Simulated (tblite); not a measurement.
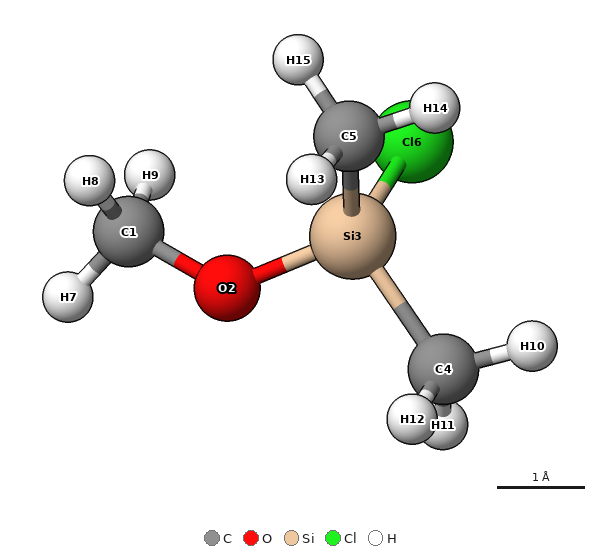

Figure 1. The starting structure (ball-and-stick view, seen at a tilt; atoms are numbered from 1 in the order of the input).

C₃H₉ClOSi: molecular dynamics (part 1 of 2)

C₃H₉ClOSi (chloro-methoxy-dimethylsilane), SMILES CO[Si](C)(C)Cl, computed with GFN2-xTB Langevin dynamics, gas phase (tblite 0.8.0).

## Output
```
t/fs     T/K      E/eV
    0.0   319.0   -583.21673
   25.0   210.2   -582.73915
   50.0   306.8   -582.64716
   75.0   365.9   -582.75893
  100.0   265.8   -582.49781
  125.0   233.1   -582.65932
  150.0   312.7   -582.59021
  175.0   397.4   -582.70875
  200.0   340.3   -582.61535
  225.0   332.5   -582.59911
  250.0   485.0   -582.70808
  275.0   361.3   -582.10473
  300.0   464.4   -582.25841
  325.0   477.0   -582.24333
  350.0   513.8   -582.44470
  375.0   503.3   -582.43649
  400.0   477.2   -582.20710
  425.0   482.3   -582.29790
  450.0   347.0   -582.25013
  475.0   510.1   -582.68559
  500.0   492.5   -582.50612
  525.0   508.9   -582.52664
  550.0   498.9   -582.52793
  575.0   540.8   -582.59957
  600.0   719.0   -582.61000
  625.0   449.3   -581.93101
  650.0   629.4   -582.30397
  675.0   583.7   -582.44759
  700.0   644.3   -582.30861
  725.0   543.1   -581.99119
  750.0   516.9   -582.34749
  775.0   628.5   -582.54786
  800.0   447.8   -582.33554
  825.0   587.7   -582.41781
  850.0   517.5   -582.41150
  875.0   452.6   -582.26643
  900.0   549.3   -582.40713
  925.0   598.5   -582.46128
  950.0   592.8   -582.28424
  975.0   562.5   -582.11438
 1000.0   578.3   -582.11000
```

## Trajectory as extended XYZ (Å, eV, eV/Å), 31 of the 41 frames kept, from step=0 to step=40
```
15
Properties=species:S:1:pos:R:3:forces:R:3 step=0 time_fs=0.0 energy=-583.21673 temperature=319.0
C     2.2944   -0.0150   -0.4823    0.0009   0.0004  -0.0005
O     1.0090   -0.5735   -0.4530    0.0010   0.0012  -0.0011
Si   -0.2959   -0.1298    0.4109   -0.0009   0.0004   0.0022
C    -1.5200   -1.5379    0.0995   -0.0005  -0.0010  -0.0002
C    -0.9698    1.5851   -0.0724   -0.0028  -0.0066  -0.0032
Cl    0.2278   -0.0353    2.3826   -0.0002  -0.0001  -0.0011
H     2.9418   -0.7031   -1.0256   -0.0002  -0.0005  -0.0001
H     2.2815    0.9503   -0.9930   -0.0009  -0.0013  -0.0001
H     2.6793    0.1244    0.5301   -0.0002   0.0006   0.0003
H    -2.4249   -1.3946    0.6806   -0.0010   0.0002  -0.0014
H    -1.0981   -2.4999    0.3727    0.0007  -0.0005   0.0024
H    -1.8013   -1.5861   -0.9466   -0.0004   0.0000  -0.0008
H    -1.1939    1.6275   -1.1344    0.0004   0.0008  -0.0020
H    -1.8826    1.8237    0.4645    0.0000  -0.0010   0.0025
H    -0.2518    2.3722    0.1445    0.0042   0.0073   0.0030
15
Properties=species:S:1:pos:R:3:forces:R:3 step=1 time_fs=25.0 energy=-582.73915 temperature=210.2
C     2.3072   -0.0780   -0.5295    0.5060  -0.4464  -2.2523
O     1.0463   -0.6037   -0.4186   -1.3821  -0.8828  -0.6605
Si   -0.2664   -0.0979    0.3918   -0.5007  -0.2262   0.1568
C    -1.5252   -1.5175    0.1843    0.1602   0.1544  -0.3204
C    -1.0924    1.5479   -0.1399    0.5957   0.8232  -0.7304
Cl    0.2422   -0.0139    2.3935   -0.0465   0.0916  -0.2949
H     3.0564   -0.6703   -1.1270   -1.0766  -0.0783   0.5240
H     2.2573    0.8692   -1.0070    0.0108   1.1282  -0.4903
H     2.6155    0.0266    0.4287    1.7334   0.5202   2.9034
H    -2.3143   -1.3347    0.8864   -0.6083   0.2192   0.0754
H    -1.0985   -2.4378    0.5217    0.4224  -0.6072   0.0020
H    -1.9520   -1.7033   -0.8129    0.2990   0.3799   0.4839
H    -1.0319    1.5765   -1.2641   -0.0644   0.2485   1.0955
H    -2.1329    1.6846    0.1267   -0.1395  -0.5331   0.0085
H    -0.6335    2.4757    0.2794    0.0908  -0.7909  -0.5007
15
Properties=species:S:1:pos:R:3:forces:R:3 step=3 time_fs=75.0 energy=-582.75893 temperature=365.9
C     2.2615   -0.1409   -0.5095    0.3821   1.3396   2.3831
O     0.9310   -0.5983   -0.4894    0.4269   0.2741  -0.5820
Si   -0.3098   -0.1233    0.4585   -0.1666   0.6967  -1.0366
C    -1.6260   -1.4992    0.3474    0.6052   1.0836   0.4535
C    -0.9995    1.5638   -0.2833   -0.9584  -1.5738   1.4008
Cl    0.3467    0.0201    2.3479    0.1159   0.1336   0.4328
H     2.8718   -0.6285   -1.2351    0.0796  -0.9022  -0.2384
H     2.4515    0.9650   -0.7236   -0.9709  -0.9879   0.2652
H     2.6297   -0.2882    0.5829    0.0298   0.0935  -1.7332
H    -2.5345   -1.0821    0.7544   -0.3427  -0.1569  -0.1956
H    -1.3337   -2.3127    0.9568    0.2022  -0.8099   0.7298
H    -1.7452   -1.8967   -0.6263   -0.3376  -0.0051  -0.8575
H    -0.3887    1.9495   -1.0440    0.7017   0.4053  -0.8403
H    -1.9531    1.2259   -0.7112    0.1932   0.5906  -0.0490
H    -1.2039    2.3395    0.4550    0.0396  -0.1814  -0.1327
15
Properties=species:S:1:pos:R:3:forces:R:3 step=4 time_fs=100.0 energy=-582.49781 temperature=265.8
C     2.2341   -0.1177   -0.4369    1.3204   0.8772   1.4738
O     0.9187   -0.5512   -0.5258    0.3257  -0.2771   0.5872
Si   -0.3091   -0.1572    0.4362   -1.2506  -0.3518   0.5348
C    -1.7650   -1.4342    0.2603    1.3690  -0.4536  -0.4781
C    -0.9966    1.5082   -0.1931    2.0130  -0.2230  -0.2216
Cl    0.4080    0.0086    2.3632   -0.1719  -0.0401  -0.3050
H     2.6500   -0.5320   -1.2860    1.4686  -1.2814  -1.6486
H     2.3805    0.9714   -0.6283   -0.5391  -0.3208   0.7412
H     2.9055   -0.4189    0.5076   -1.8721   0.4884  -1.5840
H    -2.6695   -0.8606    0.4233   -0.1024  -0.5133   0.0490
H    -1.6675   -2.3292    0.9105   -0.3043   0.8882  -0.2095
H    -1.7305   -1.8454   -0.7742   -0.2778   0.4730   0.6942
H    -0.0971    1.9976   -0.6783   -1.2737  -0.2577   0.1556
H    -1.7949    1.3389   -0.9008   -0.0090   0.4652   0.1137
H    -1.2281    2.1137    0.6543   -0.6961   0.5267   0.0974
15
Properties=species:S:1:pos:R:3:forces:R:3 step=5 time_fs=125.0 energy=-582.65932 temperature=233.1
C     2.2424   -0.0655   -0.3470    0.4308  -0.2060  -1.1701
O     0.9491   -0.6379   -0.4871   -0.3712   0.1712   1.4104
Si   -0.3725   -0.1586    0.4200    1.3280   0.6242  -0.2705
C    -1.7852   -1.3768    0.1186    0.5219   0.5089   0.0990
C    -0.8864    1.6371   -0.0997    0.8466  -0.5676  -0.3458
Cl    0.4150   -0.0612    2.3414   -0.3774  -0.0559  -0.2780
H     2.6139   -0.2578   -1.3647    0.8150  -0.3368   0.4409
H     2.1932    1.0152   -0.3381   -0.1968   0.3747   0.6121
H     2.9543   -0.4154    0.4774   -1.4194   0.0546  -1.0385
H    -2.7304   -0.8292    0.1278    0.1821  -0.4718   0.0416
H    -1.7468   -2.1547    0.8665   -0.3706  -0.1288   0.0112
H    -1.5951   -1.8077   -0.8522   -0.3139  -0.2014  -0.1555
H    -0.0324    2.2727   -0.5027   -1.3058  -0.9015   0.3824
H    -1.7121    1.5146   -0.8085    0.4567   0.5118  -0.0260
H    -1.2734    2.0912    0.7868   -0.2259   0.6241   0.2868
15
Properties=species:S:1:pos:R:3:forces:R:3 step=7 time_fs=175.0 energy=-582.70875 temperature=397.4
C     2.2182   -0.1321   -0.4392   -0.2176   0.9740  -0.4253
O     0.9095   -0.6395   -0.4449   -0.8924   0.5001  -0.3275
Si   -0.3857   -0.0632    0.4288    0.0512  -0.7717  -0.1528
C    -1.8395   -1.2962   -0.0545    2.5844   0.5122  -0.8960
C    -0.9098    1.7535    0.1662    0.9463  -0.0276  -0.6060
Cl    0.4767   -0.1882    2.3156   -0.4665   0.0424  -0.0439
H     2.5217    0.3417   -1.4253   -0.6736  -0.2913   1.0286
H     2.3229    0.5645    0.4031    0.2390   0.0945  -0.4060
H     2.8723   -0.9483   -0.2756    0.7293  -0.8980   0.1646
H    -2.6899   -0.8441   -0.4908   -0.7853   0.6225   0.1643
H    -2.0607   -1.8990    0.7904   -0.3516  -0.5932   0.2094
H    -1.3918   -1.8574   -0.9061   -0.3498  -0.1818   0.8844
H    -0.0225    2.3140   -0.1923   -0.5613  -0.3064  -0.3272
H    -1.7141    1.7620   -0.5874    0.4269   0.4776   0.5735
H    -1.1329    2.2904    1.0733   -0.6793  -0.1533   0.1601
15
Properties=species:S:1:pos:R:3:forces:R:3 step=8 time_fs=200.0 energy=-582.61535 temperature=340.3
C     2.1744   -0.1303   -0.5610   -0.3056  -1.9001   0.2085
O     0.8446   -0.5864   -0.5346    0.2945   0.1272  -1.1893
Si   -0.3417   -0.1166    0.3935   -0.0013   2.5300   1.7168
C    -1.7037   -1.2678   -0.0286   -2.3721   0.8491   0.0983
C    -0.8926    1.7997    0.3197    0.9418  -0.7752   0.1334
Cl    0.4421   -0.1986    2.3512   -0.2757  -0.1052  -0.4352
H     2.3748    0.5162   -1.3817   -0.1500   1.0136  -0.2826
H     2.3839    0.2408    0.4393    0.6498   0.1078  -0.3278
H     2.6466   -1.0810   -0.8353    0.9110   0.2571   0.5411
H    -2.4332   -0.6194   -0.6352    0.6879  -1.2622   0.9008
H    -2.2262   -1.6435    0.8838    0.3173   0.2257  -0.9984
H    -1.3746   -2.0609   -0.6501    0.0760  -0.6952  -0.3168
H    -0.0665    2.5132    0.0795   -0.7027  -0.7451  -0.0425
H    -1.7256    1.9245   -0.3671    0.1903   0.1940   0.1014
H    -1.2009    2.0457    1.3312   -0.2614   0.1784  -0.1077
15
Properties=species:S:1:pos:R:3:forces:R:3 step=9 time_fs=225.0 energy=-582.59911 temperature=332.5
C     2.2014   -0.1324   -0.7112   -1.9629  -1.6914   0.0902
O     0.8016   -0.6030   -0.7069    1.1865   1.2600   0.7653
Si   -0.2651   -0.0745    0.4518   -0.9307  -1.1209  -1.4741
C    -1.7566   -1.2979    0.0822   -0.5212   2.7550  -0.8286
C    -0.8399    1.7310    0.4648    1.1954   0.0775  -1.3032
Cl    0.3848   -0.1875    2.3394    0.4922  -0.4046   0.5853
H     2.3073    0.8450   -1.0354   -0.3731   2.1391  -0.4308
H     2.5557   -0.2172    0.2902    0.5921  -0.2937   0.5020
H     2.7235   -0.7022   -1.4469    0.3642  -0.9182  -0.1026
H    -2.4786   -0.7803   -0.6990    1.3522  -1.1366   1.6143
H    -2.2914   -1.4612    1.0051   -0.2392  -0.1277  -0.0912
H    -1.4024   -2.2002   -0.3273    0.1791  -0.8928  -0.3782
H     0.0055    2.4288    0.3458   -0.2142  -0.2318   0.3554
H    -1.4637    1.9578   -0.3899   -0.4722   0.0082   0.2440
H    -1.2964    1.8754    1.4095   -0.6483   0.5779   0.4521
15
Properties=species:S:1:pos:R:3:forces:R:3 step=11 time_fs=275.0 energy=-582.10473 temperature=361.3
C     2.0197   -0.2412   -1.1253    2.3042   1.0797   0.6005
O     0.6913   -0.3999   -0.6588    1.8195  -0.6817  -1.4562
Si   -0.3530   -0.0240    0.4941    1.5906   1.6516   1.1609
C    -1.6810   -1.3227    0.2803    1.1951  -1.0739   2.1884
C    -0.6512    1.9437    0.4096   -1.3630  -2.5196  -0.3145
Cl    0.4500   -0.3457    2.4031   -0.1067   0.0773  -0.3692
H     2.4472    0.7915   -0.9339   -1.1828  -0.2964  -0.4907
H     2.8626   -0.7565   -0.5660   -1.5070  -0.5932   0.0152
H     2.2767   -0.4799   -2.1987   -1.3081   0.1179   0.9232
H    -1.9504   -1.2415   -0.7036   -1.2988  -0.0905  -2.1380
H    -2.4785   -1.1090    0.9970    0.0178  -0.4886  -0.4631
H    -1.2404   -2.3743    0.4268   -0.7895   1.5201   0.0354
H     0.0507    2.6567    0.6959    1.3529   0.5108   1.0956
H    -0.7617    2.1617   -0.6478   -0.8935   0.0366  -0.0168
H    -1.5519    2.0159    1.0398    0.1693   0.7499  -0.7708
15
Properties=species:S:1:pos:R:3:forces:R:3 step=12 time_fs=300.0 energy=-582.25841 temperature=464.4
C     1.9061   -0.2101   -1.1158    2.7583  -1.1382  -1.6976
O     0.6295   -0.3118   -0.6909   -0.0430  -0.7984  -0.3861
Si   -0.2826    0.0848    0.5667   -0.7367  -2.5291  -0.1389
C    -1.6980   -1.2018    0.3650    0.4112   0.0086  -0.4816
C    -0.7646    1.8345    0.3476    0.7419   0.8521  -0.4347
Cl    0.5176   -0.4868    2.3473    0.2252   0.3473   0.0994
H     2.4285    0.6312   -0.7513    0.1925   1.6251   0.2637
H     2.6767   -0.9920   -0.8785   -1.1802  -0.5134   0.8600
H     2.0591   -0.2760   -2.2287   -1.0454   0.6421   0.4981
H    -1.8574   -1.5065   -0.7218   -0.1712   0.6286   1.6397
H    -2.5690   -0.7457    0.8697    0.1720  -0.8155  -0.6803
H    -1.3647   -2.1055    0.9058   -0.5803   0.3816  -0.2818
H     0.0595    2.3138    0.8051    0.9262   1.1678   0.7792
H    -0.6453    2.1538   -0.6877   -0.8033  -0.1114   0.0596
H    -1.6213    2.1728    0.8693   -0.8673   0.2529  -0.0988
15
Properties=species:S:1:pos:R:3:forces:R:3 step=13 time_fs=325.0 energy=-582.24333 temperature=477.0
C     1.9226   -0.0894   -1.0996    2.3251   0.6378   0.6804
O     0.6007   -0.2398   -0.8015   -0.7305  -0.7555   0.7497
Si   -0.2454    0.0377    0.5847   -0.9979   0.5653  -0.2638
C    -1.8034   -1.1149    0.5136    1.1633  -0.0725  -2.2307
C    -0.9392    1.9190    0.3783    1.1603  -1.3568   0.9015
Cl    0.6356   -0.6047    2.3029    0.3392   0.3429  -0.0446
H     2.4559    0.5348   -0.3310   -0.5031   0.0447  -0.8284
H     2.6215   -0.9232   -1.2020   -0.7845  -1.3495   0.8310
H     2.0559    0.2578   -2.0978   -0.4125   1.3949  -0.7843
H    -1.8158   -1.4195   -0.6270   -0.7718   0.5830   2.2370
H    -2.6631   -0.5765    0.8806   -0.2651  -0.0463  -0.5685
H    -1.7455   -2.0302    1.0846    0.2482  -0.0666   0.0182
H    -0.3874    2.7644    0.8256   -0.2314  -0.6747  -0.2148
H    -0.9674    2.0170   -0.6833   -0.1802   0.4014  -0.5487
H    -1.9325    1.8767    0.7801   -0.3590   0.3520   0.0659
15
Properties=species:S:1:pos:R:3:forces:R:3 step=15 time_fs=375.0 energy=-582.43649 temperature=503.3
C     1.8232    0.2607   -0.9338   -1.0257  -2.1897  -2.2448
O     0.5703   -0.3643   -0.5863    1.0957   0.4742  -0.6335
Si   -0.3794    0.0258    0.6617   -1.9196  -0.6134  -0.7749
C    -1.9740   -1.1622    0.3393   -0.0600  -0.6112   0.7182
C    -0.8180    1.9120    0.4840   -0.3208  -1.5258  -0.2963
Cl    0.8357   -0.6655    2.1088   -0.1174   0.1321   0.8911
H     2.5949    0.2132   -0.1774   -0.1849  -0.0211   0.0753
H     2.0944   -0.3127   -1.8962    0.2729   0.4429   1.4630
H     1.6063    1.2215   -1.3267    0.0149   1.2353   0.2911
H    -2.0437   -1.6537   -0.6377    0.5778   0.4869   0.0798
H    -2.9917   -0.7768    0.4993    0.6500   0.6478  -0.0092
H    -1.9734   -2.0198    1.0480    0.4556   0.5222  -0.2419
H    -0.1995    2.4785    1.1198    0.6749   0.8400   0.5133
H    -0.6402    2.1410   -0.5602    0.1098   0.2389   0.0221
H    -1.8461    2.1548    0.6937   -0.2233  -0.0590   0.1467
15
Properties=species:S:1:pos:R:3:forces:R:3 step=16 time_fs=400.0 energy=-582.20710 temperature=477.2
C     1.6654    0.2983   -1.0395   -0.1790  -0.8123  -1.1899
O     0.4927   -0.4660   -0.6991    0.6052   1.5420   0.0609
Si   -0.4087   -0.0132    0.6104    3.5431   0.4840   1.1484
C    -1.8550   -0.9967    0.3251   -3.7682  -3.1971  -2.0347
C    -0.6517    1.8704    0.7329    1.0877  -1.1097   2.3887
Cl    0.8399   -0.6695    2.1505   -0.4223   0.2357  -0.0559
H     2.4906    0.0209   -0.3533   -0.4047   0.1751  -0.4984
H     1.8919   -0.0222   -2.1257   -0.0450   0.6377   1.6223
H     1.4840    1.4010   -0.9855    0.1283  -0.9612  -0.1107
H    -1.8270   -1.2850   -0.7623    0.2527   0.0473   0.6963
H    -2.7487   -0.4090    0.3226   -0.5738   0.6592   0.3948
H    -2.2104   -1.9558    0.7927    1.1112   1.0019   0.1764
H     0.0334    2.3883    1.4734   -1.1069  -0.5682  -0.9227
H    -0.4997    2.1923   -0.2178    0.9498   1.3568  -2.6351
H    -1.6756    2.0575    0.8687   -1.1781   0.5087   0.9596
15
Properties=species:S:1:pos:R:3:forces:R:3 step=17 time_fs=425.0 energy=-582.29790 temperature=482.3
C     1.6337    0.2479   -1.1719    1.2280   1.7377   1.9808
O     0.4427   -0.3170   -0.7958   -0.6785   0.0609   0.6663
Si   -0.3220   -0.0525    0.6462   -0.7886  -0.1699  -1.5030
C    -1.9512   -0.9655    0.1331   -0.9484  -0.6156   1.8805
C    -0.5639    1.8361    0.9087   -1.7588  -0.3356  -0.5423
Cl    0.8087   -0.6811    2.2103   -0.1470  -0.1691  -0.0573
H     2.4538   -0.2765   -0.6628    0.1116  -0.2057  -0.4137
H     1.7186    0.2121   -2.2311    0.1841   0.1522  -0.6858
H     1.7741    1.3438   -0.7371   -0.5263  -1.6054  -1.1640
H    -2.2559   -1.1978   -0.8409    0.6729   0.4999  -2.0125
H    -2.8625   -0.4382    0.4866    0.7188  -0.2081   0.4188
H    -2.0176   -2.0080    0.5113    0.2701   0.6790   0.6849
H     0.2102    2.1955    1.5891   -0.9559   0.2826   0.3266
H    -0.4237    2.3800   -0.0277    0.0979  -0.1930   0.0091
H    -1.7124    2.0033    1.1192    2.5201   0.0901   0.4114
15
Properties=species:S:1:pos:R:3:forces:R:3 step=19 time_fs=475.0 energy=-582.68559 temperature=510.1
C     1.8209    0.2281   -1.2408   -0.2915   0.3032  -1.3369
O     0.5136   -0.1238   -0.9156   -0.5487  -0.3091   0.3677
Si   -0.2697   -0.0016    0.5101   -0.4461  -0.5372   0.4694
C    -1.9408   -0.9588    0.2559   -0.7694   3.0415  -0.9745
C    -0.5047    1.7666    1.1748    0.6286   0.1311  -1.2610
Cl    0.6250   -0.7742    2.2341    0.0569  -0.2223  -0.5159
H     2.4691   -0.6048   -1.1426    0.5998  -1.1092   0.1959
H     1.8575    0.5026   -2.3431   -0.1296   0.1917   1.3175
H     2.1702    0.9705   -0.5525    0.3056   0.8194  -0.1268
H    -2.3707   -0.6318   -0.7403    0.4068  -0.0413   0.9996
H    -2.7184   -0.6706    1.0089    0.9414  -0.4530  -0.5457
H    -1.8706   -1.9795    0.1279    0.3215  -1.9785   0.3423
H     0.1381    2.0466    1.9790    0.4882  -0.0399   0.4724
H    -0.4226    2.5592    0.4264   -0.1220  -0.2211  -0.0071
H    -1.4837    1.7507    1.5421   -1.4414   0.4248   0.6030
15
Properties=species:S:1:pos:R:3:forces:R:3 step=20 time_fs=500.0 energy=-582.50612 temperature=492.5
C     1.8530    0.3370   -1.2010   -1.0384  -2.2163  -1.9206
O     0.4747   -0.0276   -0.9005    1.5523   0.5331  -0.1381
Si   -0.2862   -0.0027    0.5305    0.2382   1.0332  -0.1631
C    -1.8410   -0.9761    0.3590    0.0485  -3.0250  -1.5918
C    -0.4926    1.7504    1.2696    1.2214  -0.3852  -1.3998
Cl    0.5828   -0.8344    2.1044    0.9034  -0.8478   0.7594
H     2.4437   -0.6272   -1.2218   -0.4570   0.9668   0.2717
H     1.8961    0.7265   -2.2520   -0.3047  -0.1814   0.8473
H     2.2740    1.0362   -0.5483    0.3424   0.8193   1.0393
H    -2.4899   -0.9274   -0.5135    0.4408   0.3905  -0.1879
H    -2.4296   -0.6736    1.1560   -1.1672   0.0602   1.5883
H    -1.6036   -2.1255    0.4315   -0.4449   2.0354   0.1749
H     0.4236    2.0958    1.7157    0.6423   0.0465   0.0293
H    -0.6755    2.3835    0.4268   -0.4612   0.7421  -0.1648
H    -1.1861    1.8695    2.0341   -1.5160   0.0286   0.8561
```

The tblite run behind this (15 atoms in its input) took 44 s of wall time on one thread (processor not recorded).
